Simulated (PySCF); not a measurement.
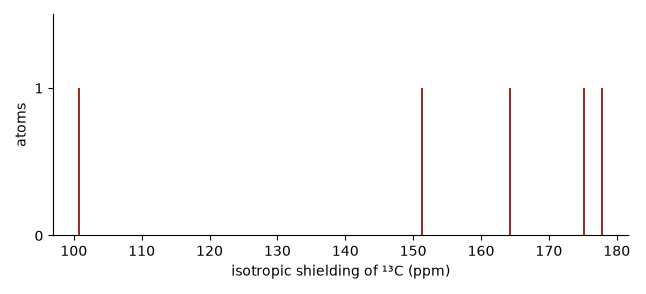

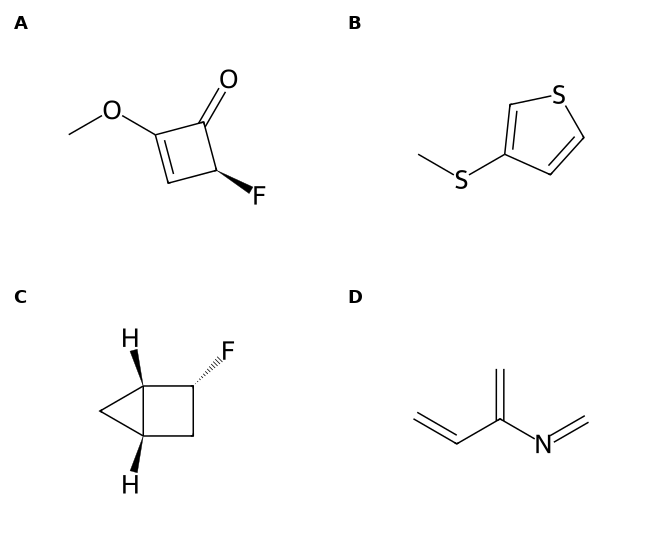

The sticks are computed shieldings of one of the molecules, for one fixed geometry (GFN2-xTB) with near-equal lines merged to their mean. Low shielding means a high chemical shift. Method: GIAO PBE0/pcSseg-1 NMR shielding, non-relativistic, gas phase (PySCF 2.14.0).

Which molecule gives this pattern?

Answer. C, `F[C@@H]1C[C@@H]2C[C@@H]21`. Its 5 C atoms give lines at 100.8, 151.3, 164.2, 175.2, 177.8 ppm.

Timing: 4 timed runs behind this (PBE0/pcSseg-1 NMR shielding; inputs of 13 atoms) needed 12 to 16 s of wall time each, on one thread (processor not recorded).
